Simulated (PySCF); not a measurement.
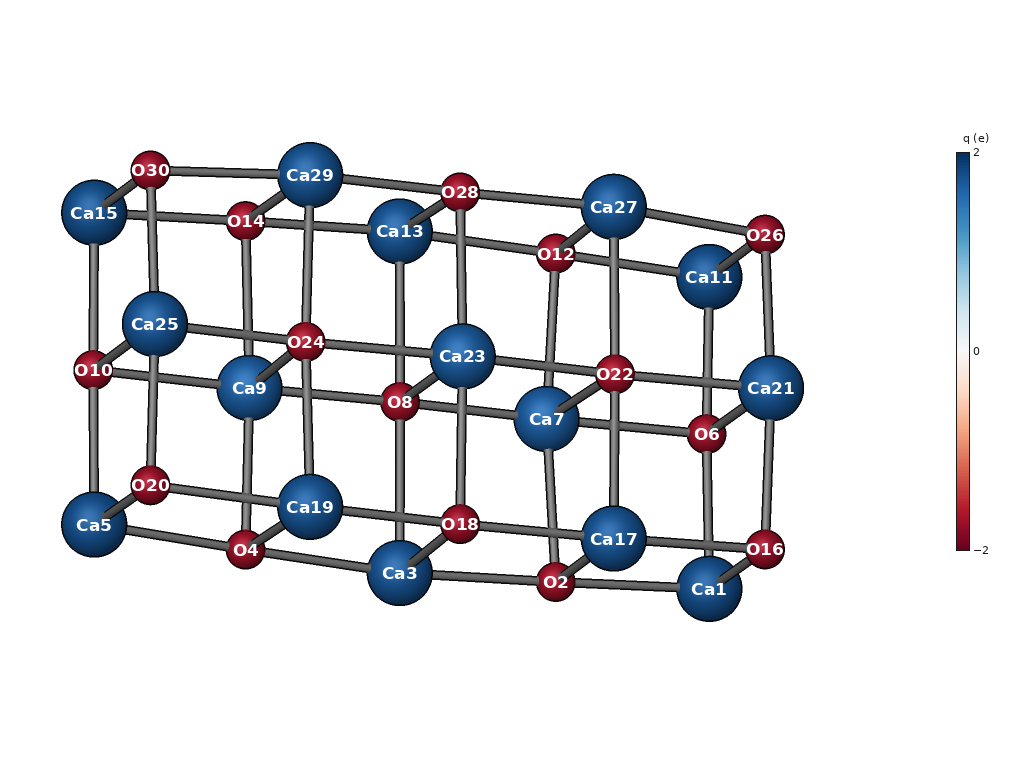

Atoms are coloured by their IAO charges. Computed geometry: GFN2-xTB optimisation. No frequency run is at hand to confirm it as a minimum. Properties computed with ωB97X-D/def2-SVP, gas phase (PySCF 2.14.0).

List the IAO charges.

| atom | value (e) |
| --- | --- |
| Ca1 | 1.75 |
| O2 | −1.71 |
| Ca3 | 1.72 |
| O4 | −1.71 |
| Ca5 | 1.75 |
| O6 | −1.71 |
| Ca7 | 1.67 |
| O8 | −1.70 |
| Ca9 | 1.67 |
| O10 | −1.71 |
| Ca11 | 1.75 |
| O12 | −1.71 |
| Ca13 | 1.72 |
| O14 | −1.71 |
| Ca15 | 1.75 |
| O16 | −1.75 |
| Ca17 | 1.72 |
| O18 | −1.72 |
| Ca19 | 1.72 |
| O20 | −1.75 |
| Ca21 | 1.72 |
| O22 | −1.69 |
| Ca23 | 1.67 |
| O24 | −1.69 |
| Ca25 | 1.72 |
| O26 | −1.75 |
| Ca27 | 1.72 |
| O28 | −1.72 |
| Ca29 | 1.72 |
| O30 | −1.75 |

The geometry is semi-empirical. Around Ca such bond lengths and angles can be off by a tenth of an ångström or more and by several degrees, and values that hang on the shape move with them.

Run time: the PySCF run behind this (30 atoms in its input) took 3.3 min on 8 threads of Arm Neoverse V2, with a peak memory of 6 GiB. The host was shared with other jobs, which can slow a run.
